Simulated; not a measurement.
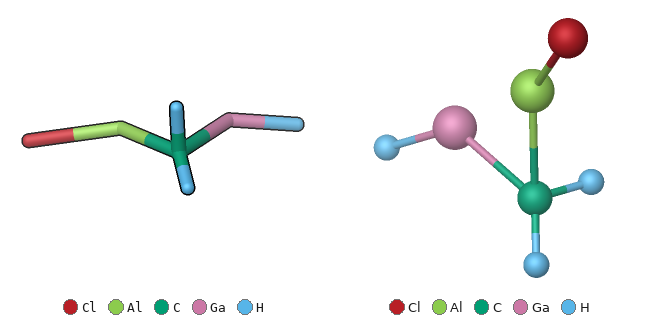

The same structure drawn twice, from different directions.

> Give the formula.

CH₃AlClGa, 7 atoms: 1 carbon, 3 hydrogen, 1 aluminium, 1 chlorine and 1 gallium.

> Which point group does it belong to?

C1.

The parts below concern this one geometry. Atoms keep their numbers from picture to picture. Computed geometry: PBE0-D4/def2-TZVP optimisation.

### Vibrations

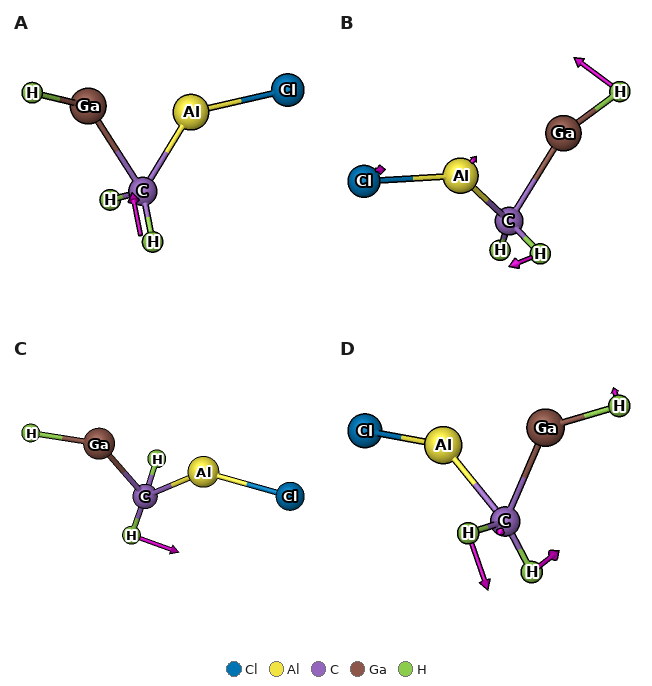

4 normal modes of one molecule or complex, as arrows. Harmonic vibrations computed with RKS PBE0-D4/def2-TZVP at a stationary point of the same level.

> Match the panels to the wavenumbers 250 cm⁻¹, 434 cm⁻¹, 845 cm⁻¹, 3136 cm⁻¹.

A: 3136 cm⁻¹, C–H stretching
B: 250 cm⁻¹
C: 845 cm⁻¹, angle bending
D: 434 cm⁻¹, Al–C–H bending

### Charges

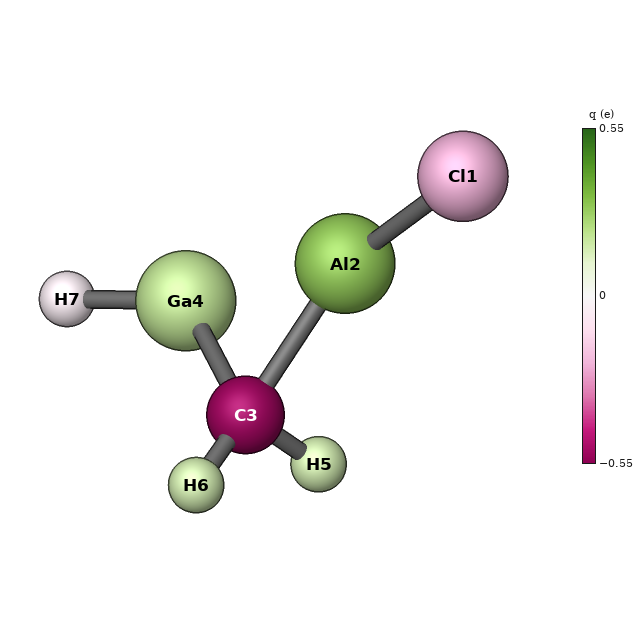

Atoms are coloured by their Mulliken charges. Method: RKS PBE0-D4/def2-TZVP.

List the Mulliken charges.

```
atom  value (e)
 Cl1      −0.23
 Al2       0.29
  C3      −0.51
 Ga4       0.19
  H5       0.15
  H6       0.15
  H7      −0.05
```

### Levels of theory compared

Program: an electronic-structure code.

Compare dipole (D) at these levels: B3LYP-D4/def2-TZVPP; PBE-D4/def2-TZVPP; PBE0-D4/def2-TZVP; r2SCAN-D4/def2-TZVPP; ωB97M-V/def2-TZVPP.

| level | dipole (D) |
| --- | --- |
| B3LYP-D4/def2-TZVPP | 1.52 |
| PBE-D4/def2-TZVPP | 1.52 |
| PBE0-D4/def2-TZVP | 1.62 |
| r2SCAN-D4/def2-TZVPP | 1.48 |
| ωB97M-V/def2-TZVPP | 1.50 |

Mulliken values depend strongly on the basis set and can even reverse the polarity of a bond.

Wall time of the runs with 7 atoms in the input: PBE-D4/def2-TZVPP single point, 1.9 s; r2SCAN-D4/def2-TZVPP single point, 3.4 s; B3LYP-D4/def2-TZVPP single point, 3.9 s; wB97M-V/def2-TZVPP single point, 8.5 s; PBE0-D4/def2-TZVP relaxation, 40 s; PBE0-D4/def2-TZVP vibrational analysis, 80 s. They ran on 2 threads of Intel Xeon 6975P-C. Each time covers all that its run computed. The hosts were shared with other jobs. The program was a development build.
